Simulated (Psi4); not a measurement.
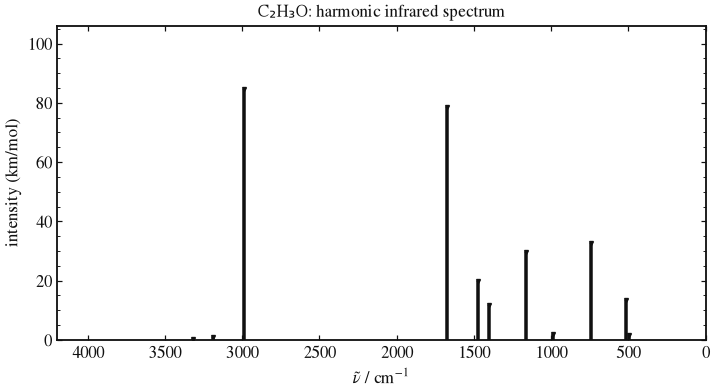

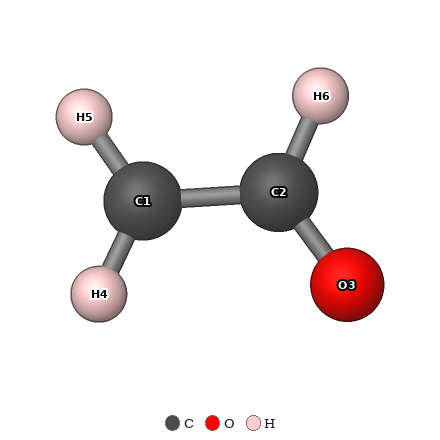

Infrared spectrum of C₂H₃O, SMILES [CH2]C=O, doublet. Unscaled harmonic wavenumbers and double-harmonic intensities, M06-2X/def2-SVP in Psi4 1.11, at a geometry relaxed at this level, isolated molecule. Modes within 2 cm⁻¹ of each other count as one line, with their intensities summed.

> Which lines are the most intense?

2991.2 cm⁻¹ (84.8 km/mol), 1674.1 cm⁻¹ (78.7 km/mol) and 744.2 cm⁻¹ (32.6 km/mol).

> Which is the highest mode?

3316.3 cm⁻¹ (0.2 km/mol), a very weak line.

> List the modes.

| cm⁻¹ | km/mol |
| --- | --- |
| 497.3 | 1.7 |
| 515.7 | 13.4 |
| 744.2 | 32.6 |
| 984.5 (×2) | 1.9 |
| 1161.0 | 29.8 |
| 1402.8 | 11.9 |
| 1474.9 | 19.8 |
| 1674.1 | 78.7 |
| 2991.2 | 84.8 |
| 3187.2 | 0.9 |
| 3316.3 | 0.2 |

Caveats: double-zeta basis.

Run time: the Psi4 run behind this (6 atoms in its input) took 3.6 min on one thread of Intel Xeon 6975P-C (Granite Rapids). The command was `psi4 c2h3o.dat c2h3o.out -n 1`. The host was shared, so the time is rough.
